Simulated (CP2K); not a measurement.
# Core excitations of pyridazine at the N K edge

The N K edge of one free molecule of pyridazine (C₄H₄N₂), computed by linear-response time-dependent DFT in CP2K (PBE with 45 % exact exchange, aug-cc-pVDZ basis) at a relaxed geometry; the core level is corrected by the GW2X method. Each line is drawn as a Gaussian of 0.6 eV full width. The dashed line marks the ionisation threshold.

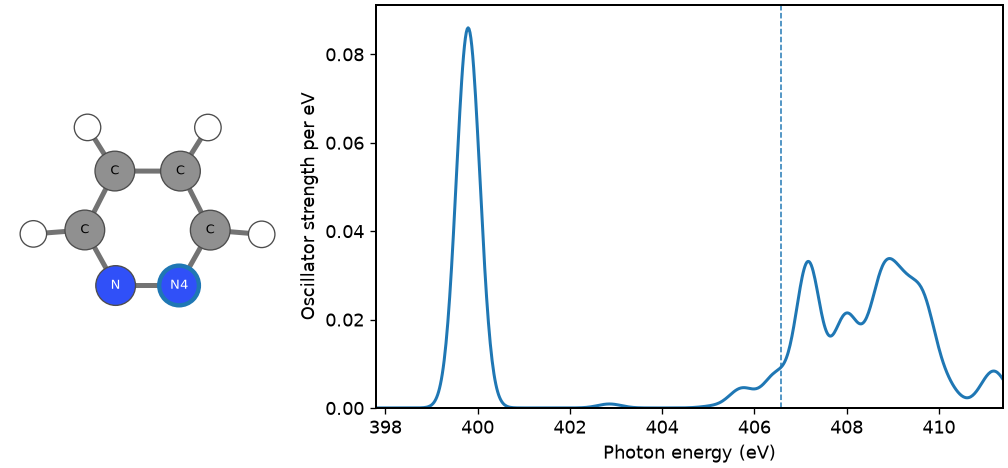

The first maximum lies at 399.8 eV, 6.8 eV below the threshold at 406.6 eV. N4 stands for two atoms with the same bonds; the curves are for one atom. N 1s lines computed in this way usually lie within about 1 eV of measured ones; vibrations are left out. Past the threshold the finite basis replaces the continuum by separate lines, which shouldn't be read one by one.

Run time: 12 s on 4 threads of Arm Neoverse V2, shared host (CP2K, core-level spectrum, PBEh(45%), all-electron, C4H4N2, 10 atoms, basis aug-cc-pVDZ).
